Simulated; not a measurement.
# Interface layers in Al/LiF/Pt, part 4 of 8

Aim: how does a layer inserted at one face change the conductance of Al/LiF/Pt? The lower electrode is Al fcc(111), the upper one Pt fcc(111); the barrier is LiF rock salt(111) (Li and Li faces). In the first transport cell, after relaxation, the nearest pair of electrode and barrier is Al–Li at 2.71 Å, along the normal, at the lower face and Pt–Li at 2.42 Å, along the normal, at the upper one. Added layers are forced onto the same net, whatever their own spacing. All share a net of side 2.857 Å, which strains the lower electrode by +0.0 %, the upper one by +1.8 % and the barrier by -0.7 %, against typed lattice constants near PBE's. The first steps treat the bulk electrodes alone.

PBE DFT, plane waves, PAW files (the session's first sound run).

So far. Step 4 (Relaxation, 17 atoms, spin none): The largest force component on a free atom ends at 0.038 eV/Å. At one or more of this run's solves the program warned of density in the dipole ramp over its bound, where dipole, forces and levels can be off.

### Step 5. The open system: T(E), inserted clean, atomic planes in the barrier 9

This step: PBE DFT, plane waves, PAW files; ballistic transmission by layer matching between semi-infinite leads.

System of this step: Al/LiF/Pt. The cell holds 25 atoms: 8 Al, 5 Li, 4 F and 8 Pt. Cell: a = 2.857 Å, b = 2.857 Å, c = 60.623 Å, α = 90.0°, β = 90.0°, γ = 120.0°. Regions: left electrode, 8 atoms (8 Al); barrier, 9 atoms (5 Li and 4 F); right electrode, 8 atoms (8 Pt). Vacuum lies along c.

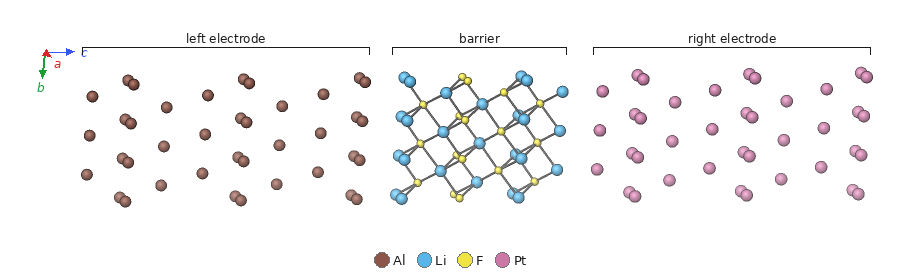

The cell of this step (aluminium brown, lithium blue, fluorine yellow, platinum pink). Bonds to atoms that aren't drawn are left out. 1×3×1 cells are drawn. Some periodic images of atoms are drawn too.

The relaxed core is set between ideal electrode layers (this cell holds 9 atomic planes between the electrodes; where that differs from the relaxed slab, whole periods were copied in or cut out without a new relaxation), which the solver continues as semi-infinite leads. A wide energy window on a coarse mesh (18×18) shows where the Fermi level lies against the barrier's bands; the projected density of states shows how far the metals' states reach in.

The input, input.yaml:

```yaml
crystal:
  lattice:
    - [2.857, 0.0, 0.0]
    - [-1.4285, 2.4742345786, 0.0]
    - [0.0, 0.0, 60.6231760268]
  atoms:
    - { symbol: Al, position: [0.66666667, 0.33333333, 0.1154673915] }
    - { symbol: Al, position: [0.0, 0.0, 0.1538598275] }
    - { symbol: Al, position: [0.33333333, 0.66666667, 0.1922522635] }
    - { symbol: Al, position: [0.66666667, 0.33333333, 0.2306446995] }
    - { symbol: Al, position: [0.0, 0.0, 0.2690371355] }
    - { symbol: Al, position: [0.33333333, 0.66666667, 0.3074295715] }
    - { symbol: Al, position: [0.66666667, 0.33333333, 0.3458220074] }
    - { symbol: Al, position: [0.0, 0.0, 0.384595876] }
    - { symbol: Li, position: [0.0, 0.0, 0.4293115667] }
    - { symbol: F, position: [0.33333333, 0.66666667, 0.4480204992] }
    - { symbol: Li, position: [0.66666667, 0.33333333, 0.4681804849] }
    - { symbol: F, position: [0.0, 0.0, 0.4869531659] }
    - { symbol: Li, position: [0.33333333, 0.66666667, 0.5070315457] }
    - { symbol: F, position: [0.66666667, 0.33333333, 0.5258160853] }
    - { symbol: Li, position: [0.0, 0.0, 0.5458532112] }
    - { symbol: F, position: [0.33333333, 0.66666667, 0.5645471547] }
    - { symbol: Li, position: [0.66666667, 0.33333333, 0.5842153256] }
    - { symbol: Pt, position: [0.66666667, 0.33333333, 0.624112051] }
    - { symbol: Pt, position: [0.0, 0.0, 0.6619205496] }
    - { symbol: Pt, position: [0.33333333, 0.66666667, 0.6990225594] }
    - { symbol: Pt, position: [0.66666667, 0.33333333, 0.7361245692] }
    - { symbol: Pt, position: [0.0, 0.0, 0.773226579] }
    - { symbol: Pt, position: [0.33333333, 0.66666667, 0.8103285889] }
    - { symbol: Pt, position: [0.66666667, 0.33333333, 0.8474305987] }
    - { symbol: Pt, position: [0.0, 0.0, 0.8845326085] }
kpoints:
  mp_grid: { grid: [12, 12, 1] }
scf:
  occupations: { method: fermi_dirac, width: 0.1 }
  max_iter: 150
hamiltonian:
  xc: pbe
output:
  transmission:
    kmesh: [18, 18]
    e_range: [-4, 2]
    de: 0.1
    leads: [[3, 4], [21, 22]]
  dos: { projected: true, e_range: [-6, 5], de: 0.05 }
  write_potential: true
  write_density: true
  volumetric_format: npy
```

Started as:

```sh
$ dft run input.yaml --threads 4 --pin off --max-ram 12288MiB --backend cpu --events-out ev --progress --plain --runs-dir out
```

Numbers of over 12 decimals in the logs are rounded to 6 here.

What it wrote:

```text
[...]
Crystal: 25 atoms, lattice volume = 428.538 Å³
Basis set: ecut = 420 eV, 8399 PW (Γ)
Bands: 131, of which v1, the nominal top of the filled ones, is band 106 counted from 1 (105 counted from 0)
Symmetry: 6 space group operations
[...]
k-points: 19 of 144 (time reversal used)
[...]
SCF iter   1: F=—  HF=-108752.882646 eV  |F-HF|=—  |Δ(HF+E_count)|=         —  Δρ=1.82e-2  dr2=8.94e1  ethr=1.77e-3  ⟨swp⟩=7.1  Hψ=10332  notcnv=0  defer=83
[...]
SCF iter  11: F=-108752.508057 eV  HF=-108752.508057 eV  |F-HF|=2.81e-9  |Δ(HF+E_count)|=   3.29e-9  Δρ=8.11e-7  dr2=7.00e-9  ethr=4.74e-11  ⟨swp⟩=14.5  Hψ=8846  notcnv=0
SCF 1 converged in 11 iterations: F = -108752.508057 eV  dr2 = 7.00e-9
[...]
transmission: 192 of 1887 steps passed
transmission: 380 of 1887 steps passed
[...]
transmission: 1887 of 1887 steps passed
WARN: The output density's exchange-correlation potential varies sharply where the density is thin. Do not read a vacuum level from v_tot or v_xc, or from such a field of the output density. On a cell that repeats whose density bears no net charge and no dipole along the vacuum's axis use v_es (v_loc + v_h of the components); under efield.dipole_correction with no amplitude use v_es + v_field, which holds any externa [...]
SCF converged after 11 iterations
Free energy (F): -108752.508057 eV
[...]
Internal energy: -108751.965567 eV  (E = F + TS)
E sigma→0 (E₀):  -108752.236812 eV
Entropy (-TS):   -0.542491 eV (-21.700 meV/atom)
Fermi energy:    9.230995 eV
[...]
--- Band table (eV; the first three rows and the last of 19) ---
  k-point 0: bands = [... 102 lower, 8.2016, 8.2291, 8.2291, 8.6591, 8.6707, 8.6707, 9.0649, 9.0649, ... 21 higher]
  k-point 1: bands = [... 102 lower, 8.0558, 8.2519, 8.3438, 8.3522, 8.6859, 8.7262, 9.0813, 9.2978, ... 21 higher]
  k-point 2: bands = [... 102 lower, 8.0717, 8.3081, 8.6388, 8.7190, 8.7968, 9.1206, 9.3492, 9.4412, ... 21 higher]
  k-point 18: bands = [... 102 lower, 8.7265, 8.8141, 8.8417, 8.8952, 9.0255, 9.0531, 9.0602, 9.5762, ... 21 higher]
--- Transmission ---
  basis      : 61 plane waves across, 51 finite elements along
  points     : 37, standing for a mesh of 18 x 18
  energies   : 61 from -4.000000 to 2.000000 eV about the Fermi level, 0.100000 eV apart; the leads are filled to 0.000000 eV, and channels, transmission and decay are at 0.000000 eV
  crystal 0  : Al1, at the sites [3, 4], period 2.3275 Å, over 16.29 Å; its Hamiltonian steps by up to 14.7 meV
    offset         : up to 0.0000 Å between an atom of the period and one for which it stands
    channels       : 1.373457e0 a spin
    conductance    : none, the energies end too early or step too widely for 300 K: set another output.transmission.e_range or a lower de, or, where they end at an eighth of basis.ecutwfc, a higher one
    slowest decay  : 0.1024 /Å at (0.3333, 0.3333)
  crystal 1  : Pt1, at the sites [21, 22], period 2.2492 Å, over 15.74 Å; its Hamiltonian steps by up to 8.5 meV
[...]
channels       : 1.953704e0 a spin
[...]
slowest decay  : 0.1805 /Å at (0.3333, 0.3333)
  junction   : crystal 0 to crystal 1, 14.45 to 45.05 Å
    transmission   : 1.013550e-6 a spin
[...]
```

Run time: 1.9 min. Hardware: 4 threads of Arm Neoverse V1, shared host; peak memory 2.1 GiB.

The column dr2 measures how far the density is from self-consistency, as an energy; F and HF (Harris–Foulkes) agree once it is small.

Numbers from this step:

- free energy: -108752.5081 eV
- Fermi energy: 9.231 eV
- level to which the leads are filled: 0 eV from the Fermi level
- transmission at the Fermi level (a spin, zone mean): 1.01e-6
- channels of the lower lead: 1.373
- channels of the upper lead: 1.954
- potential step in the lower lead: 14.7 meV
- potential step in the upper lead: 8.5 meV

One spin. Table of transmission, zone mean by energy, zero at the Fermi level:

```
energy (eV)  transmission, zone mean
    -4.0000                   4.2e-8
    -3.8000                   7.8e-8
    -3.5000                   1.1e-7
    -3.3000                   8.3e-8
    -3.0000                   1.9e-7
    -2.8000                   2.9e-7
    -2.5000                   2.9e-7
    -2.3000                   2.9e-7
    -2.0000                   2.7e-7
    -1.8000                   3.5e-7
    -1.5000                   3.0e-7
    -1.3000                   3.2e-7
    -1.0000                   4.7e-7
    -0.8000                   3.4e-7
    -0.5000                   5.2e-7
    -0.3000                   6.4e-7
     0.0000                   1.0e-6
     0.2000                   1.5e-6
     0.5000                   3.3e-6
     0.7000                   5.8e-6
     1.0000                   1.3e-5
     1.2000                   1.7e-5
     1.5000                   4.7e-5
     1.7000                   9.9e-5
     2.0000                   2.3e-4
```

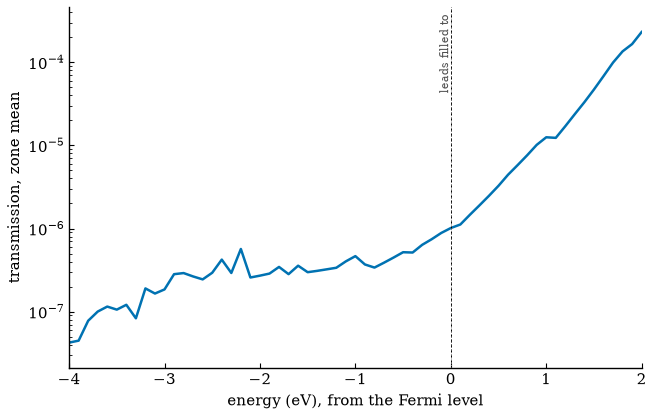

Transmission, zone mean, plotted against energy.

One spin. Open channels, zone mean against energy, zero at the Fermi level:

```
energy (eV)  lower lead  upper lead
     -4.000        1.08        1.45
     -3.500        1.10        1.81
     -3.000        1.15        1.66
     -2.500        1.18        1.49
     -2.000        1.10        1.83
     -1.500        1.17        1.59
     -1.000        1.23        1.70
     -0.500        1.24        1.93
      0.000        1.37        1.95
      0.500        1.48       0.620
      1.000        1.60       0.731
      1.500        1.54       0.806
      2.000        1.67       0.852
```

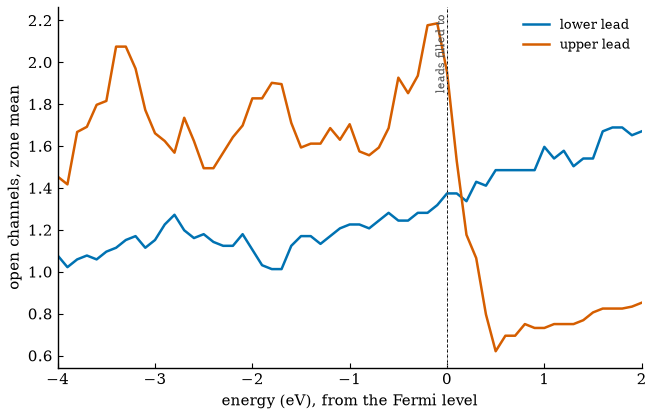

Open channels, zone mean against energy.

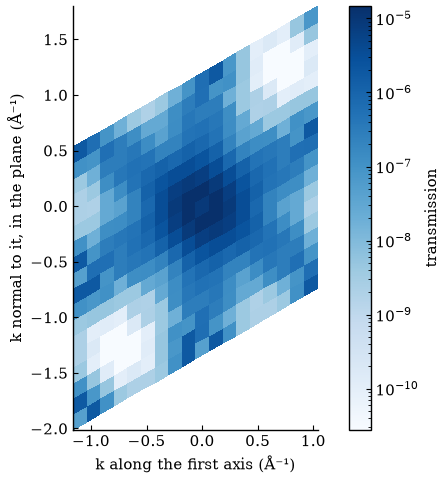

Transmission over k1 and k2. At 0.0000 eV from the Fermi level; zeros and values more than six decades under the largest are shown at that floor.

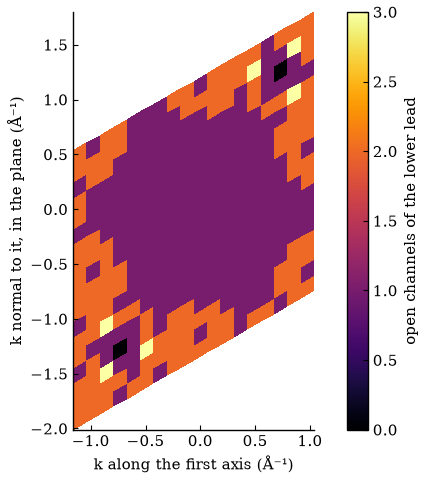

Open channels of the lower lead over k1 and k2. At 0.0000 eV from the Fermi level.

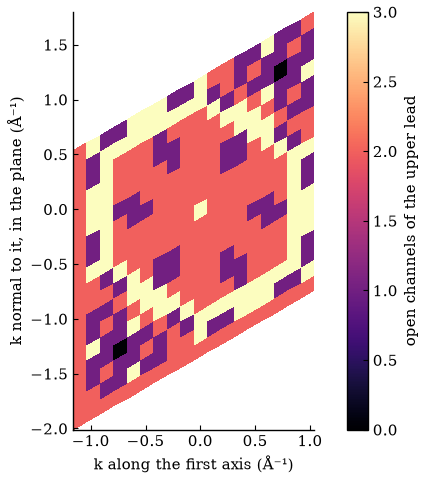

Open channels of the upper lead over k1 and k2. At 0.0000 eV from the Fermi level.

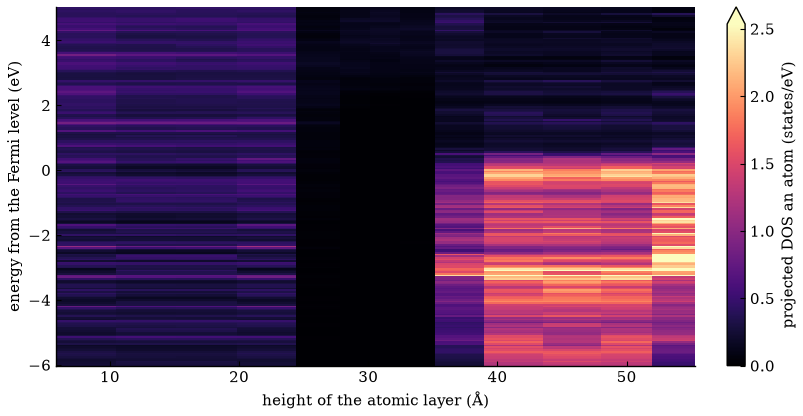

Projected DOS an atom over height of the atomic layer and energy from the Fermi level. Layers: Al Al Al Al Al Al Al Al Li F Li F Li F Li F Li Pt Pt Pt Pt Pt Pt Pt Pt; projections on atoms miss part of the total, and the computed bands can run out at the top of the range; a column is the mean of 2 neighbouring layers, the last of those left over.

At the Fermi level the transmission is 1.0e-6, as a zone mean for one spin on this coarse mesh. At the Fermi level the layers of this cell's barrier hold from 7.4e-5 to 0.094 states an eV and atom. In the worse lead the potential repeats within 15 meV, which the program lets pass.

### Step 6. Conductance on a fine mesh, inserted clean, atomic planes in the barrier 9

The conductance needs T(E) within ten thermal energies of the Fermi level, on steps under 1.5 kT, and a finer mesh (30×30), since the current can rest on few wavevectors.

Changes to input.yaml since step 5:

```diff
@@ -40,9 +40,5 @@
   transmission:
-    kmesh: [18, 18]
-    e_range: [-4, 2]
-    de: 0.1
+    kmesh: [30, 30]
+    e_range: [-0.26, 0.27]
+    de: 0.0375
     leads: [[3, 4], [21, 22]]
-  dos: { projected: true, e_range: [-6, 5], de: 0.05 }
-  write_potential: true
-  write_density: true
-  volumetric_format: npy
```

What it wrote:

```text
[...]
Crystal: 25 atoms, lattice volume = 428.538 Å³
Basis set: ecut = 420 eV, 8399 PW (Γ)
Bands: 131, of which v1, the nominal top of the filled ones, is band 106 counted from 1 (105 counted from 0)
Symmetry: 6 space group operations
[...]
k-points: 19 of 144 (time reversal used)
[...]
SCF iter   1: F=—  HF=-108752.882646 eV  |F-HF|=—  |Δ(HF+E_count)|=         —  Δρ=1.82e-2  dr2=8.94e1  ethr=1.77e-3  ⟨swp⟩=7.1  Hψ=10332  notcnv=0  defer=83
[...]
SCF iter  11: F=-108752.508057 eV  HF=-108752.508057 eV  |F-HF|=2.81e-9  |Δ(HF+E_count)|=   3.29e-9  Δρ=8.11e-7  dr2=7.00e-9  ethr=4.74e-11  ⟨swp⟩=14.5  Hψ=8846  notcnv=0
SCF 1 converged in 11 iterations: F = -108752.508057 eV  dr2 = 7.00e-9
[...]
transmission: 466 of 4641 steps passed
transmission: 929 of 4641 steps passed
[...]
transmission: 4641 of 4641 steps passed
SCF converged after 11 iterations
Free energy (F): -108752.508057 eV
[...]
Internal energy: -108751.965567 eV  (E = F + TS)
E sigma→0 (E₀):  -108752.236812 eV
Entropy (-TS):   -0.542491 eV (-21.700 meV/atom)
Fermi energy:    9.230995 eV
[...]
--- Band table (eV; the first three rows and the last of 19) ---
  k-point 0: bands = [... 102 lower, 8.2016, 8.2291, 8.2291, 8.6591, 8.6707, 8.6707, 9.0649, 9.0649, ... 21 higher]
  k-point 1: bands = [... 102 lower, 8.0558, 8.2519, 8.3438, 8.3522, 8.6859, 8.7262, 9.0813, 9.2978, ... 21 higher]
  k-point 2: bands = [... 102 lower, 8.0717, 8.3081, 8.6388, 8.7190, 8.7968, 9.1206, 9.3492, 9.4412, ... 21 higher]
  k-point 18: bands = [... 102 lower, 8.7265, 8.8141, 8.8417, 8.8952, 9.0255, 9.0531, 9.0602, 9.5762, ... 21 higher]
--- Transmission ---
  basis      : 61 plane waves across, 51 finite elements along
  points     : 91, standing for a mesh of 30 x 30
  filling    : by the input's occupations and mesh, since the crystals that have channels conduct as metals do. If one of these is a semiconductor, that mesh has misplaced its level
[...]
filled         : 51.0 meV under the level at which it is neutral
    channels       : 1.341111e0 a spin
    conductance    : 1.4506e15 S/m² at 300 K; may be off by some 0.0 % by where its bands' edges are placed, 3.3 % from the k-mesh, 1.3 % from the distance to neutral
    slowest decay  : 0.0501 /Å at (0.3333, 0.3000)
[...]
filled         : 30.3 meV over the level at which it is neutral
    channels       : 1.936667e0 a spin
[...]
slowest decay  : 0.0661 /Å at (0.3333, 0.3000)
  junction   : crystal 0 to crystal 1, 14.45 to 45.05 Å
    transmission   : 9.729909e-7 a spin
    conductance    : 1.0810e9 S/m² at 300 K (1.0248e9 on every other point, 1.0889e9 on every other energy)
    error estimate : 0.7 % from the energy spacing and 0.9 % from band edges of the leads and from resonances (wavevectors taken as independent; lower de), 8.1 % from the k-mesh, 7.6 % from the steps of its leads' Hamiltonians or their offsets (lay more layers), 12.1 % from the distance to neutral
    resistance     : 9.2511e2 Ω µm² beyond half of each lead's own
```

It took 2.2 min on 4 threads; peak memory 1.8 GiB.

This step gave:

```yaml
transmission_at_the_fermi_level_a_spin_zone_mean: 9.73e-7
channels_of_the_lower_lead: 1.341
channels_of_the_upper_lead: 1.937
ballistic_conductance_of_the_lower_lead: 1.45e15 S/m²
ballistic_conductance_of_the_upper_lead: 2.09e15 S/m²
junction_conductance: 1.08e9 S/m²
error_estimates_by_source_in_the_log_s_order: 0.7, 0.9, 8.1, 7.6, 12.1 %
resistance_area_product_beyond_the_leads: 925.1 Ω um²
```

One spin. The transmission, zone mean by energy, zero at the Fermi level:

```
energy (eV)  transmission, zone mean
     -0.260                   6.4e-7
     -0.223                   6.8e-7
     -0.185                   7.1e-7
     -0.147                   7.6e-7
     -0.110                   8.3e-7
     -0.072                   8.8e-7
     -0.035                   9.3e-7
      0.003                   9.7e-7
      0.040                   1.1e-6
      0.077                   1.1e-6
      0.115                   1.2e-6
      0.152                   1.4e-6
      0.190                   1.5e-6
      0.228                   1.7e-6
      0.265                   1.8e-6
```

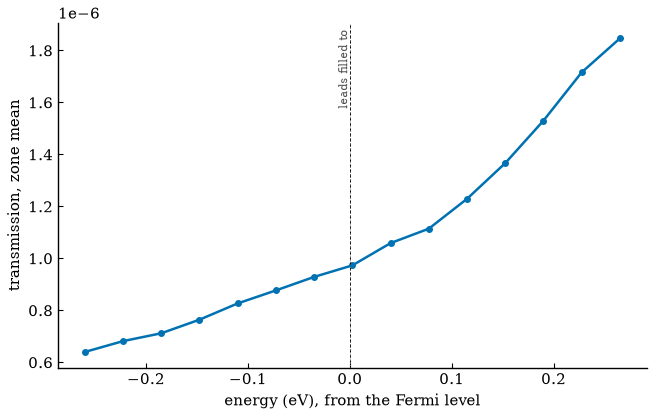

Transmission, zone mean against energy.

One spin. The open channels, zone mean by energy, zero at the Fermi level:

```
energy (eV)  lower lead  upper lead
     -0.260        1.26        2.12
     -0.223        1.29        2.16
     -0.185        1.29        2.19
     -0.147        1.26        2.19
     -0.110        1.25        2.11
     -0.072        1.25        2.05
     -0.035        1.31        1.96
      0.003        1.34        1.94
      0.040        1.34        1.84
      0.077        1.34        1.64
      0.115        1.37        1.54
      0.152        1.39        1.35
      0.190        1.37        1.25
      0.228        1.41        1.20
      0.265        1.42        1.13
```

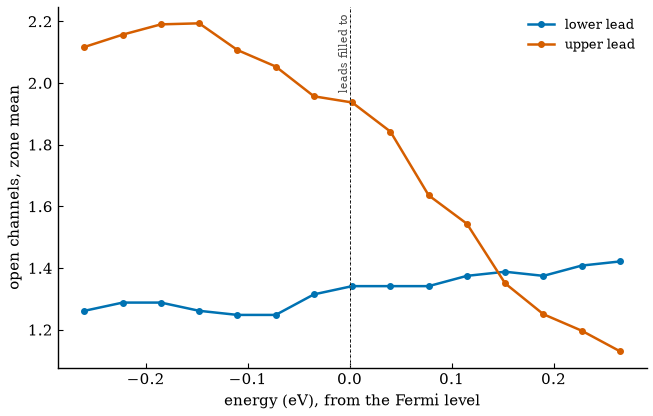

Open channels, zone mean against energy.

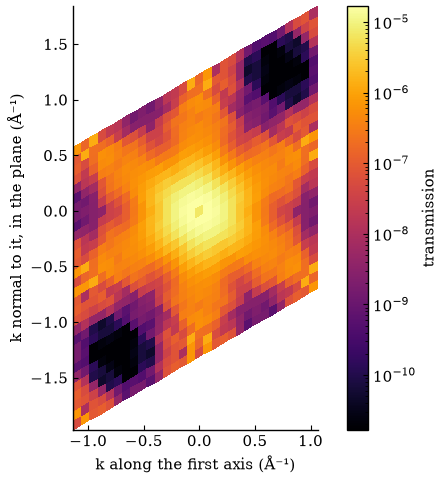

Transmission over k1 and k2. At 0.0025 eV from the Fermi level; zeros and values more than six decades under the largest are shown at that floor.

G = 1.1e9 S/m² (1/G = 925 Ω µm²). The largest error estimate is 12 %, from the leads' distance from neutrality. In the worse lead the potential repeats within 15 meV, which the program lets pass, though it still puts 7.6 % of error on the junction's conductance through them. By hand, Landauer's formula with T at one energy: G = (e²/h) ΣT / A = 3.874e-5 S × 1.9e-6 / 7.069 Å² = 1.1e9 S/m², with T summed over both spins. The printed value averages T over the Fermi window and is 1.0 times this.

(Continued in part 5 of 8.)

[Logs are printed without paths, hosts, clocks, repeated set-up lines and the standing remarks that a program may print on its own settings, such as how far it seeks lower states.]

[Hosts, paths, dates, database ids (printed as entryN), source tags and the programs' standing remarks are cut or masked in the printed files.]
